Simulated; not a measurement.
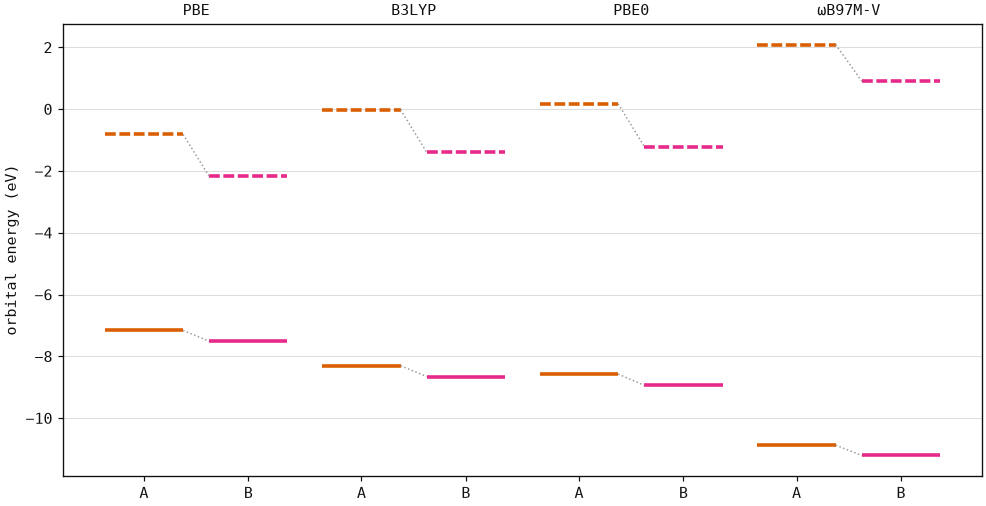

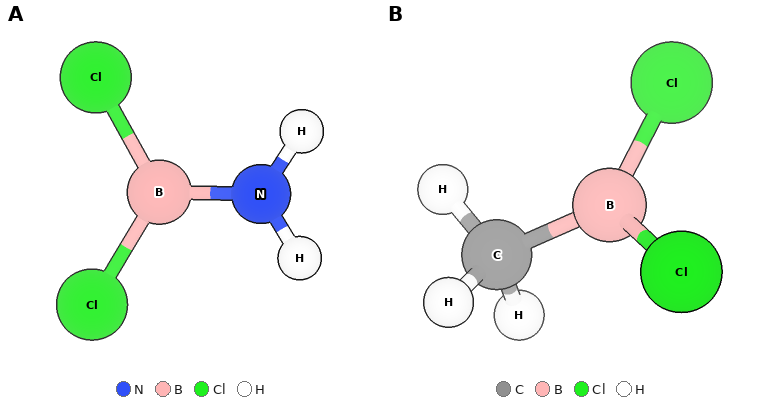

One change: A, BNH₂Cl₂ (SMILES NB(Cl)Cl), becomes B, CH₃BCl₂ (SMILES CB(Cl)Cl). NH₂ on B is replaced by CH₃. HOMO (solid) and LUMO (dashed) computed in def2-TZVPP at PBE0-D4/def2-TZVP geometries, both minima by their frequencies, gas phase. Empty levels above zero depend strongly on the basis.

What does the change do to HOMO and LUMO?

PBE: the HOMO falls by 0.35 eV, the LUMO falls by 1.35 eV, and the separation goes from 6.34 to 5.34 eV. B3LYP: the HOMO falls by 0.35 eV, the LUMO falls by 1.38 eV, and the separation goes from 8.29 to 7.26 eV. PBE0: the HOMO falls by 0.37 eV, the LUMO falls by 1.38 eV, and the separation goes from 8.75 to 7.73 eV. ωB97M-V: the HOMO falls by 0.33 eV, the LUMO falls by 1.18 eV, and the separation goes from 12.96 to 12.11 eV.

Do the functionals agree on the effect?

They agree on the direction for both levels; the HOMO shift lies between −0.37 and −0.33 eV and the LUMO shift between −1.38 and −1.18 eV, while the separations themselves differ by up to 6.8 eV between functionals.
